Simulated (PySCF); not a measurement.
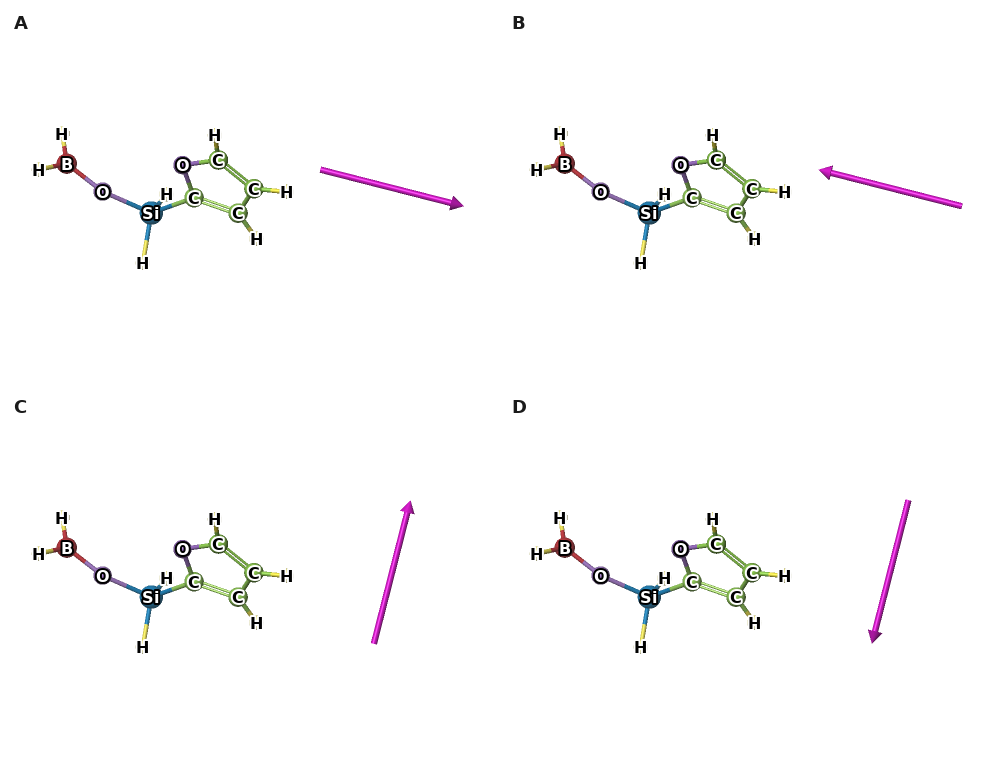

The same molecule four times, each with an arrow. Computed geometry: GFN2-xTB optimisation. No frequency run is at hand to confirm it as a minimum. Method: PBE0/def2-SVPD, gas phase (PySCF 2.14.0).

> Which arrow points along the dipole moment, from the negative to the positive end?

A. The dipole moment is 1.93 D.

The geometry is semi-empirical. Around B, Si such bond lengths and angles can be off by a tenth of an ångström or more and by several degrees, and values that hang on the shape move with them.

Time and hardware: the TDDFT PBE0/def2-SVPD run behind this (15 atoms in its input) needed 75 s (wall time) on one thread of Arm Neoverse N1, with a peak memory of 0.89 GiB. The host was shared with other jobs, which can slow a run.
